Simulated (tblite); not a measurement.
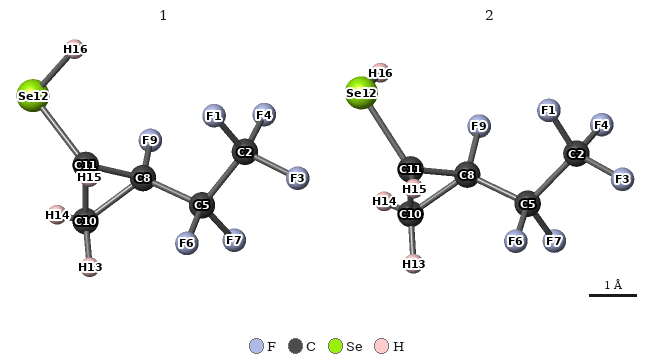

Two geometries of C5H4F6Se, drawn at one scale. One is the start of a relaxation, the other its converged end. Style: ball-and-stick. Shown at a tilt.

Theory: tblite 0.8.0, GFN2-xTB geometry optimisation, gas phase. 

Which geometry has the lower energy?

Structure 2 is the relaxed one. The energy falls by 60.6 kJ/mol in 158 geometry steps. The largest move after the best rigid fit is that of H16, 1.45 Å. By element the largest moves are H 1.45 Å, Se 0.80 Å, F 0.55 Å, C 0.22 Å. Some distances before and after: Se12–H16 1.537 → 1.444 Å, C2–F3 1.401 → 1.329 Å, C2–F4 1.382 → 1.327 Å, F1–C2 1.373 → 1.335 Å. Among the angles between lasting bonds that change: Se12–C11–H15 120.7° → 110.5°, C10–C11–Se12 113.7° → 122.2°, C5–C8–F9 118.4° → 110.9°. Groups turn about C11–Se12 by about 105°.
